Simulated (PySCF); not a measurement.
## Run report: C₃H₁₀Si₂, NMR shielding calculation

C₃H₁₀Si₂, computed with GIAO B97-2/cc-pVDZ NMR shielding, non-relativistic, gas phase (PySCF 2.14.0).

The geometry comes from this level: GFN2-xTB. It belongs to a series of runs on one base structure; here: B97-2/cc-pVDZ; level_shift 0.2. Figures and captions count atoms from 1; the log counts them from 0 in places.

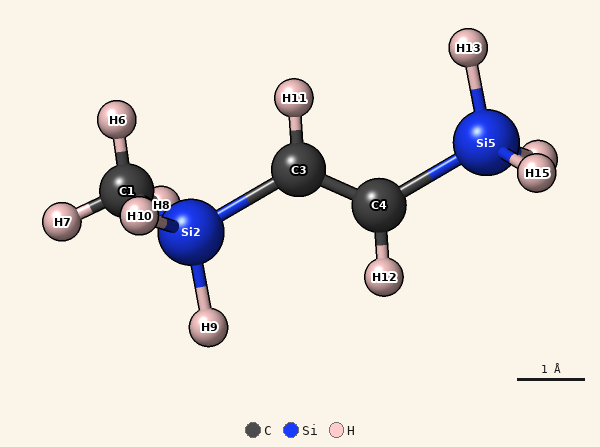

**Figure 1.** The structure as given in the input (ball-and-stick view, seen at a tilt; atoms are numbered from 1 in the order of the input).

Summary:

```tsv
quantity	value
outcome	converged
total energy	−699.278254 hartree
HOMO	−7.50 eV
LUMO	−0.57 eV
dipole moment	0.69 D
isotropic shielding, C	50.1 to 202.6 ppm
isotropic shielding, Si	456.4 to 481.4 ppm
isotropic shielding, H	24.8 to 31.7 ppm
hardware	1 CPU thread, shared host
wall time	13 s
peak memory	0.68 GiB
```

Remarks:

Settings chosen away from the usual ones: B97-2/cc-pVDZ; level_shift 0.2.

The input:
```
{"job": {"kind": "nmr", "xc": "B97-2", "basis": "cc-pVDZ", "pop": true, "scf": {"level_shift": 0.2}}, "charge": 0, "multiplicity": 1}
C     -2.538044     0.869496    -0.755684
Si    -1.634150    -0.438461     0.285386
C      0.176812     0.059210     0.441193
C      1.222736    -0.683907     0.084035
Si     3.028723    -0.180137     0.233064
H     -2.417345     1.862746    -0.331721
H     -3.602859     0.661730    -0.805892
H     -2.159903     0.899519    -1.774051
H     -1.739439    -1.754927    -0.356053
H     -2.233679    -0.495221     1.627425
H      0.376399     1.040532     0.860966
H      1.025017    -1.665905    -0.333465
H      3.122128     1.138504     0.862517
H      3.627963    -0.133679    -1.104803
H      3.741225    -1.171509     1.045170
```

The first line tells a small driver script what to run in PySCF; the rest is the geometry in Å.

Command:
```bash
OMP_NUM_THREADS=1 python <driver script> task.json out
```

What the program printed:
```
final grid: 111200 points
cycle   1  E = -699.2520296119  dE =  7.999e-02  |g| = 2.863e-01  |ddm| = 6.596e+00
cycle   2  E = -699.2706966960  dE = -1.867e-02  |g| = 1.641e-01  |ddm| = 1.052e+00
cycle   3  E = -699.2781045299  dE = -7.408e-03  |g| = 1.569e-02  |ddm| = 2.960e-01
cycle   4  E = -699.2782377279  dE = -1.332e-04  |g| = 5.927e-03  |ddm| = 6.454e-02
cycle   5  E = -699.2782518710  dE = -1.414e-05  |g| = 2.185e-03  |ddm| = 2.275e-02
cycle   6  E = -699.2782536719  dE = -1.801e-06  |g| = 9.029e-04  |ddm| = 8.323e-03
cycle   7  E = -699.2782539900  dE = -3.181e-07  |g| = 1.926e-04  |ddm| = 2.585e-03
cycle   8  E = -699.2782540205  dE = -3.051e-08  |g| = 6.202e-05  |ddm| = 8.620e-04
cycle   9  E = -699.2782540245  dE = -4.034e-09  |g| = 2.358e-05  |ddm| = 3.070e-04
cycle  10  E = -699.2782540251  dE = -5.945e-10  |g| = 9.700e-06  |ddm| = 1.151e-04
level shift removed, Fock matrix diagonalised once more
converged SCF energy = -699.2782540251

GIAO shielding tensors (ppm)
atom      isotropic    diamagn.    paramagn.     s11        s22        s33       span
  0 C      202.586     244.043     -41.457    200.237    200.768    206.753      6.515
  1 Si     456.390     884.734    -428.345    417.885    466.837    484.448     66.563
  2 C       50.068     252.782    -202.714    -67.532     42.782    174.953    242.485
  3 C       57.472     250.241    -192.769    -54.445     46.546    180.314    234.760
  4 Si     481.433     882.505    -401.072    435.439    489.495    519.364     83.925
  5 H       31.631      30.222       1.408     27.554     29.207     38.131     10.577
  6 H       31.729      27.555       4.174     27.625     28.407     39.154     11.529
  7 H       31.682      30.651       1.032     27.806     29.258     37.984     10.178
  8 H       27.657      31.687      -4.030     24.651     26.348     31.972      7.320
  9 H       27.412      30.587      -3.175     24.524     25.640     32.071      7.547
 10 H       24.766      34.291      -9.526     20.531     24.525     29.241      8.711
 11 H       24.908      33.219      -8.312     21.542     24.225     28.955      7.414
 12 H       27.973      30.371      -2.398     25.109     26.841     31.968      6.859
 13 H       27.686      29.620      -1.935     24.847     25.795     32.415      7.569
 14 H       27.697      29.016      -1.319     24.794     25.773     32.523      7.729
```

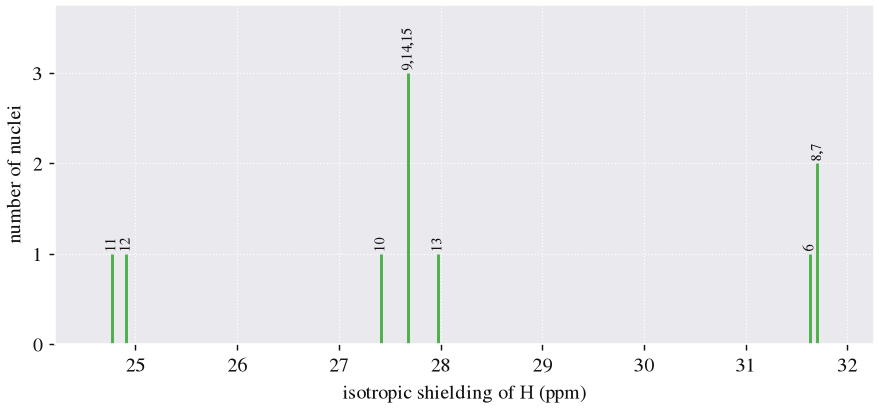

**Figure 2.** Isotropic shieldings of the hydrogen nuclei in this fixed geometry, labelled by atom number; shielding grows to the right, so chemical shift grows to the left. The least shielded is H11 (24.8 ppm), the most shielded H7 (31.7 ppm).

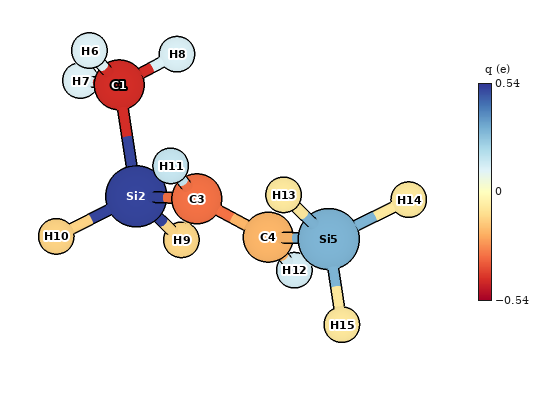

**Figure 3.** ESP-fitted charges, as the colour of each atom (ball-and-stick view, seen at a tilt; atoms are numbered from 1 in the order of the input). By element: C −0.44 to −0.19, Si +0.30 to +0.51 and H −0.13 to +0.16 e.

Hardware used: one thread of Arm Neoverse V1. The machine was shared with other jobs.
